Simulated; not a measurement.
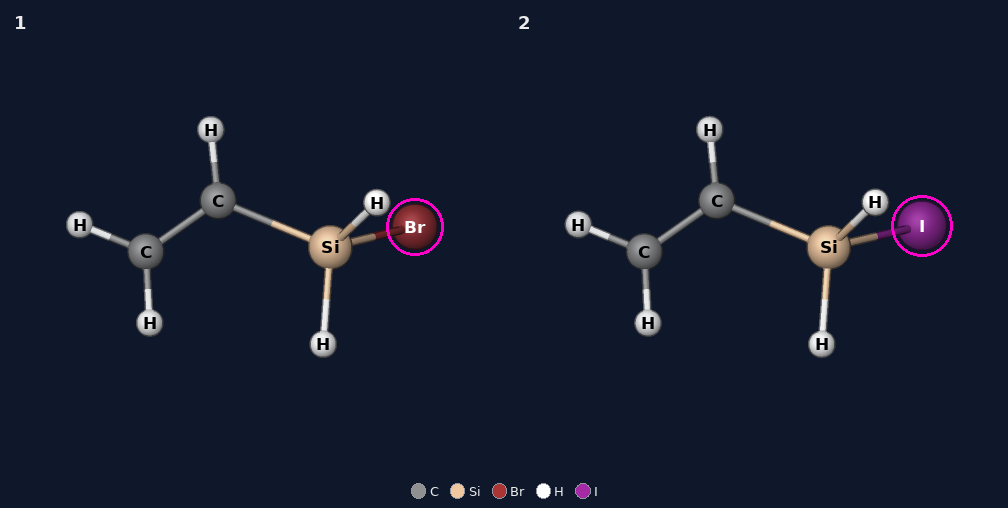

2 molecules with one skeleton, seen from the same side and at one scale; the atom that differs is circled. Each species is neutral and a spin singlet. Computed geometries: PBE0-D4/def2-TZVP optimisations, one conformation each. Properties computed with an electronic-structure code. Elements past Kr carry core potentials.

One atom differs, called X below: Br in panel 1, I in panel 2. Their formulas are C2H5BrSi (`C=C[SiH2]Br`), C2H5ISi (`C=C[SiH2]I`).

> In which is the length of X–Si larger (PBE0-D4/def2-TZVP)?

In panel 2 (X = I).

> In which is the dipole moment larger (B3LYP-D4/def2-TZVPP)?

In panel 1 (X = Br).

Give the values. With PBE0-D4/def2-TZVP: length of X–Si (Å), angle C–Si–X (°). With CAM-B3LYP-D4/def2-TZVPP: HOMO energy (Kohn–Sham orbital) (eV), HOMO–LUMO gap (eV). With B3LYP-D4/def2-TZVPP: dipole moment (D).

```tsv
quantity	1 (Br)	2 (I)	2 − 1
length of X–Si (Å)	2.229	2.450	+0.221
angle C–Si–X (°)	110.1	110.0	−0.1
HOMO energy (Kohn–Sham orbital) (eV)	−9.49	−8.76	+0.73
HOMO–LUMO gap (eV)	9.63	8.73	−0.90
dipole moment (D)	2.03	1.95	−0.08
```

Cost: 6 timed runs behind this (inputs of 9 atoms) needed 2.5 to 30 s of wall time each (median 3.6 s), on 4 threads of Arm Neoverse V1 or Intel Xeon at 2.6 GHz (where recorded). Some hosts were shared, and the program was a development build.
